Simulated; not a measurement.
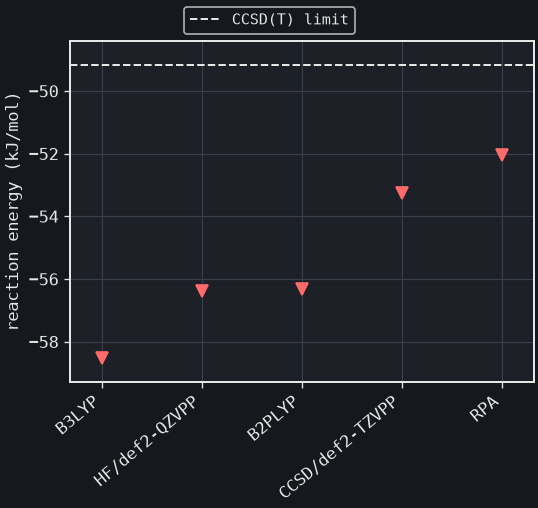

Electronic reaction energy of C₂H₆GeO (C[CH2][Ge][OH]) [singlet] + InH₃O₂ ([OH][InH][OH]) → GeH₂O₂ ([OH][Ge][OH]) [singlet] + C₂H₇InO (C[CH2][InH][OH]) (SMILES in brackets) at several levels (functionals in def2-TZVPP unless a basis is named), isolated molecules at PBE0-D4 triple-zeta geometries, minima by their frequencies, no zero-point or thermal terms. The line is frozen-core CCSD(T) at the basis limit (MP2 extrapolated from triple and quadruple zeta, plus CCSD(T) less MP2 in a smaller set). B2PLYP and RPA hold a correlation term that converges slowly with the basis, so part of the distance to the limit is basis error. No dispersion term is added to B2PLYP. The distance of CCSD/def2-TZVPP to the limit includes basis error. Core potentials past Kr.

### What do zero-point energy and temperature add?

Zero-point change −1.1 kJ/mol; at 298.15 K and 1 bar the CCSD(T) limit plus thermal terms gives an enthalpy of reaction of −49.5 and a free energy of −51.5 kJ/mol (harmonic PBE0-D4 modes, ideal gas).

### Give the values.

| level | kJ/mol | less CCSD(T) limit |
| --- | --- | --- |
| B3LYP | −58.5 | −9.4 |
| HF/def2-QZVPP | −56.4 | −7.2 |
| B2PLYP | −56.3 | −7.1 |
| CCSD/def2-TZVPP | −53.2 | −4.1 |
| RPA | −52.0 | −2.9 |
| CCSD(T) limit | −49.2 | 0.0 |

Known limits of this run: no scalar relativity up to krypton; outer-core shells are correlated without core-valence functions, which makes the correlated values less sure; spin-orbit coupling is left out, and with In it can shift these values; one conformer of each flexible molecule.
